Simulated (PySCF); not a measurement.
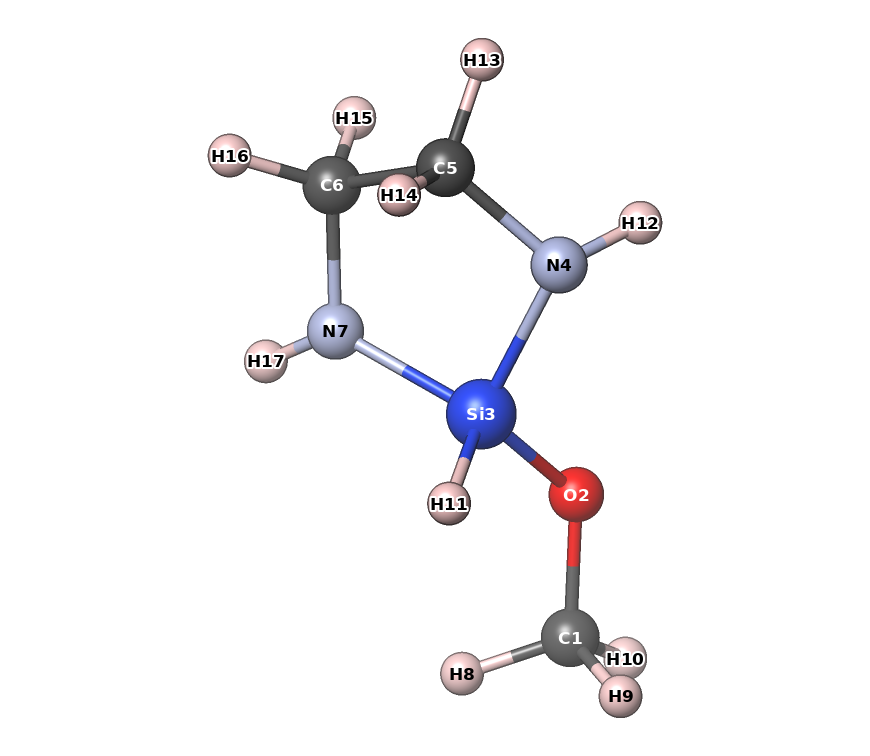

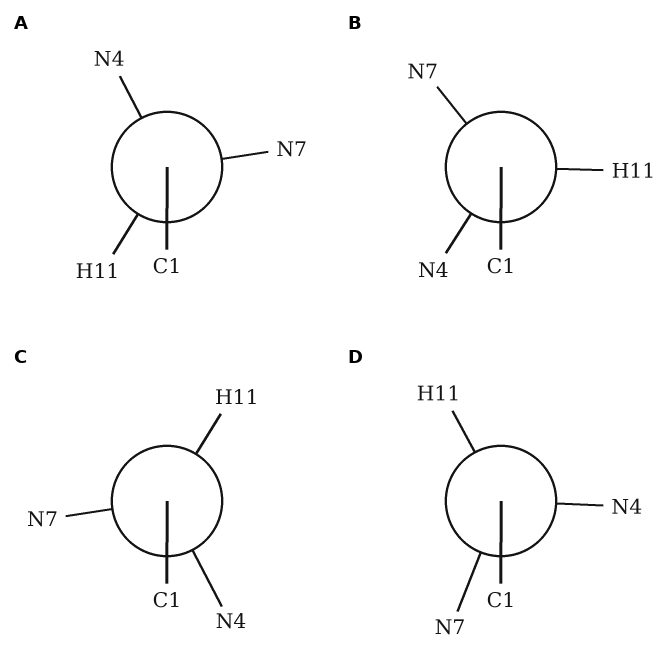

Atoms fade into the background with distance from the viewer. Bonds that would overlap in a projection are set slightly apart. Geometry: an image of a reaction path computed with GFN2-xTB, not a minimum.

**Which Newman projection shows the view along O2–Si3, with O2 in front?**

A. The torsion angle C1–O2–Si3–N4 is 153°, antiperiplanar (anti).

Run time: the PBE0/pcSseg-1 NMR shielding run behind this (17 atoms in its input) needed 19 s (wall time) on one thread of Arm Neoverse V1, with a peak memory of 0.82 GiB. The host was shared with other jobs, which can slow a run.
